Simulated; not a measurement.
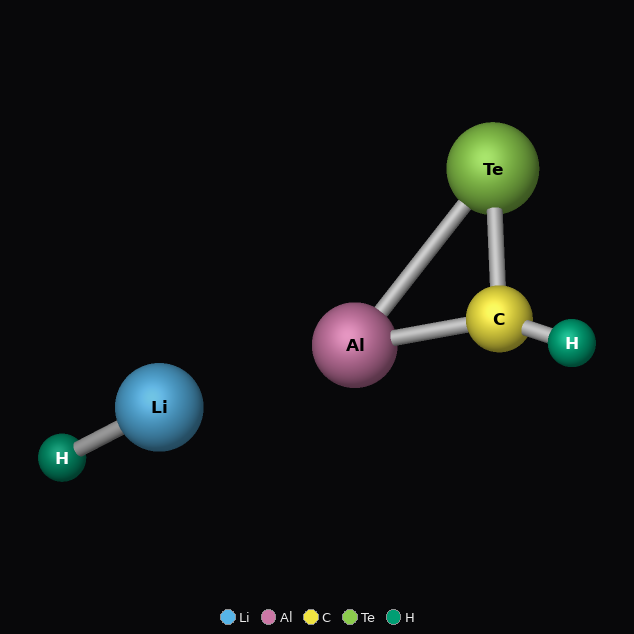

The computed structure is the end point of a PBE-D4/def2-SVP optimisation. No frequency run is at hand to confirm it as a minimum. Method: RKS PBE-D4/def2-SVP, core potentials on Te.

Predict the main results.

The species is CH2AlLiTe.
- dipole moment: 5.50 D

Run time: the run behind this (6 atoms in its input) needed 35 s (wall time) on 2 threads of Arm Neoverse N1. The host was shared, so the time is rough. The program was a development build.
